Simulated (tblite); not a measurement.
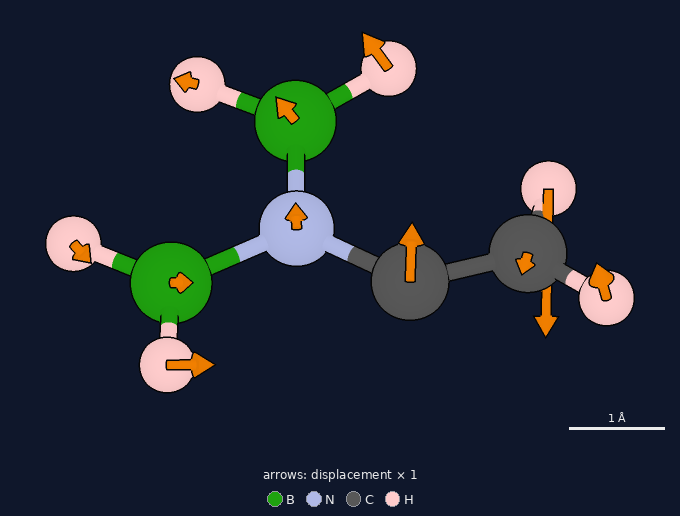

This is a relaxation of C2H6B2N (multiplicity 2). The starting structure is drawn; orange arrows show the displacements, at their true length. The two geometries are superimposed by the best rigid fit.

The picture is a ball-and-stick view, seen from a free direction.

Theory: GFN2-xTB geometry optimisation, gas phase (tblite 0.8.0). 

Question: Which element moves most?

Answer: Hydrogen: up to 1.58 Å, against 0.67 Å for carbon.

Question: What did the optimiser do to the structure, and how much energy did it gain?

Answer: The largest move after the best rigid fit is that of an H atom, 1.58 Å. Largest moves by element: H 1.58 Å, C 0.67 Å, B 0.35 Å, N 0.30 Å. Among the contacts that change: B–N 1.542 → 1.434 Å, C–N 1.442 → 1.338 Å, B–N 1.511 → 1.435 Å, C–C 1.335 → 1.293 Å. Bond angles that change, for instance: N–C–C 124.3° → 148.1°, B–N–C 124.5° → 118.7°, H–B–H 117.8° → 122.4°. Among other motions, groups turn about C–N by about 80°. The energy falls by 81.4 kJ/mol in 76 geometry steps. The run took 0.26 s on 1 thread of Intel(R) Xeon(R) Platinum 8488C (shared host).
